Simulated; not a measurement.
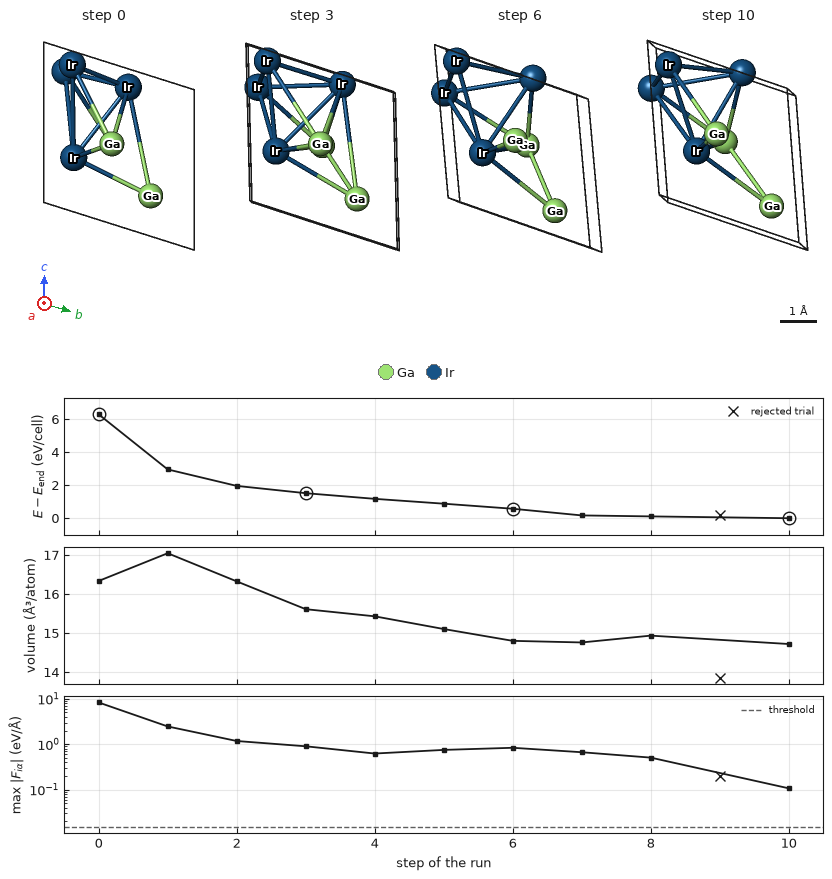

Frames of a relaxation of a crystal of GaIr2 (built on the cubic Laves (C15)_227 type) (coarse preliminary run), marked on the history of the run. The picture is a ball-and-stick view of the cell of the calculation, reduced to other axes, seen along the a axis. Lengths and directions refer to the drawn axes.

Computed with DFT PBE, scalar-relativistic, plane waves, PAW.

The input:
```yaml
crystal:
  lattice:
    - [-0.0863016695, 3.6622110668, 3.6060446775]
    - [3.6584831128, -0.1324109156, 3.6521539237]
    - [3.5476123656, 3.5974495658, -0.0215401685]
  atoms:
    - { symbol: Ga, position: [0.4517785319, 0.5003813628, 0.550451415] }
    - { symbol: Ga, position: [0.7098684634, 0.7479523891, 0.7590271674] }
    - { symbol: Ir, position: [0.1887359692, 0.0854260119, 0.1013283297] }
    - { symbol: Ir, position: [0.5611858995, 0.1147443101, 0.1631292394] }
    - { symbol: Ir, position: [0.140180377, 0.1405645263, 0.6488017547] }
    - { symbol: Ir, position: [0.1982507591, 0.6609313998, 0.0272620938] }
basis:
  ecutwfc: 420
kpoints:
  mp_grid: { grid: [6, 6, 6] }
hamiltonian:
  xc: pbe
scf:
  occupations: { method: gaussian, width: 0.1 }
output:
  forces: true
  stress: true
  eigenvalues: true
relax:
  adjacent_minimum: "off"
  f_tol: 0.015
  max_steps: 120
  cell: { stress_tol: 0.15 }
```

Command:
```bash
dft run input.yaml --threads 1 --pin off --max-ram 2560MiB --backend cpu --events-out ev --progress --plain --runs-dir out
```

> Describe the path.

The run was cut off at its time limit before the relaxation converged, so the last structure is only a point on the way. Ir5 moves most relative to the cell: 0.80 Å roughly along [1 −1 −1]. Largest moves by element: Ir 0.80 Å, Ga 0.69 Å. The drawn cell changes as follows: a 5.052 → 5.184 Å (+2.6 %), b 5.135 → 4.787 Å (−6.8 %), c 5.171 → 5.164 Å (−0.1 %), α 89.9° → 92.3°, β 61.6° → 55.6°, γ 60.6° → 64.5°; the volume changes by −9.9 %. Near-neighbour distances that change, for instance: Ir4–Ir5 4.663 → 2.854 Å, Ir5–Ir6 4.241 → 2.775 Å, Ga2–Ir5 2.829 → 3.857 Å, Ga1–Ir4 2.945 → 3.912 Å. New bonds form: Ir4–Ir6 (3.79 → 2.84 Å), Ir5–Ir6 (4.24 → 2.77 Å). The space group stays P1 (No. 1). The energy falls by 6.298 eV per cell of the calculation in 9 accepted moves (10 points after the start). The largest force component goes from 8.3 to 0.11 eV/Å. The pressure goes from 31.76 to −1.79 GPa. The line search rejected the trial step at point 9 of the run. From step 0 to 3: Ir5 moves most (0.50 Å), volume −4.4 %, energy −4.780 eV per cell of the calculation. From step 3 to 6: Ga2 moves most (0.53 Å), volume −5.2 %, energy −0.943 eV per cell of the calculation. From step 6 to 10: Ga1 moves most (0.28 Å), volume −0.5 %, energy −0.574 eV per cell of the calculation.

Timing: the PBE cell relaxation behind this (6 atoms in its input) was stopped at its time limit after 20 min of wall time on one thread of Arm Neoverse V1, with a peak memory of 0.69 GiB. The host was shared, and the program was a development build.
